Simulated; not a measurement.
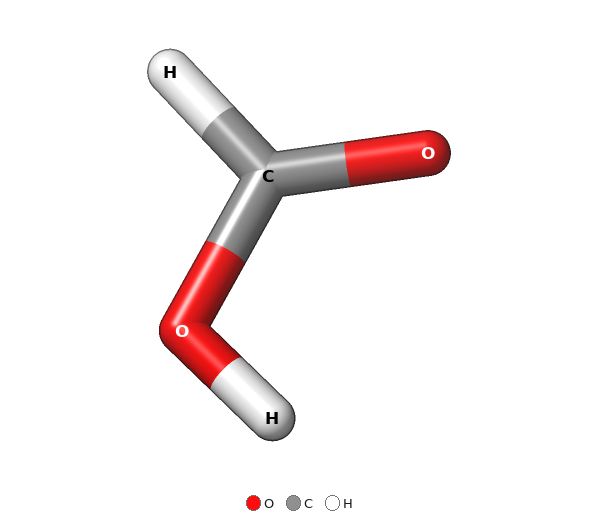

Starting geometry of the run.

Input file:

```yaml
crystal:
  periodic: [false, false, false]
  atoms:
    - {symbol: O, position_ang: [-0.375974, -0.440963, 1.197186]}
    - {symbol: C, position_ang: [-0.220940, -0.361846, 0.015767]}
    - {symbol: O, position_ang: [0.466510, 0.598758, -0.606537]}
    - {symbol: H, position_ang: [-0.622862, -1.069161, -0.723226]}
    - {symbol: H, position_ang: [0.803166, 1.199612, 0.075309]}
basis:
  gaussian: {orbitals: "6-31G*"}
hamiltonian: {xc: {name: r2SCAN}, dispersion: rvv10}
md: {timestep: 1 fs, n_steps: 30, ensemble: nvt_langevin, temperature: 1000, initial_velocities: maxwell_boltzmann, friction: 0.01, seed: 440}
```

Command:

```sh
dft run in.yaml --threads 4 --pin off --events-out ev --progress --plain --max-ram 10444MiB
```

What the program printed (its end):

```
mean field -5159.56521711 eV, -189.6105244498 hartree, gradient 2.4e-5 eV, S^2 0.000000; 1 other end points of the search recorded, 0 dependent functions left out
the calculation of the forces begins
reference -5159.56522105 eV, -189.6105245948 hartree; 12, 12 occupied and 37, 37 virtual orbitals, 525 factors
md step    30: t =    30.00 fs  T =  1159.6 K  F+E_penalty+E_count = -5159.56521711 eV  E_kin = 0.749434 eV  (26 SCF iters)
Total energy: -5159.56522105 eV, -189.6105245948 hartree
Atom 0 at    -0.170315    -0.479299     1.346686 Å, force    -0.361883    -0.095788    -1.653591 eV/Å
Atom 1 at    -0.348547    -0.353969     0.147999 Å, force     1.075133     0.859587     0.138068 eV/Å
Atom 2 at     0.357090     0.437062    -0.716899 Å, force     1.451831     0.190415     0.696895 eV/Å
Atom 3 at    -1.021261    -0.771654    -0.602095 Å, force    -1.206168    -0.905220     0.815095 eV/Å
Atom 4 at     1.216017     0.738941    -0.309775 Å, force    -0.958913    -0.048993     0.003534 eV/Å
Dipole moment:     0.166390     0.086123    -0.301517 e Å
```

Self-consistency was reached.
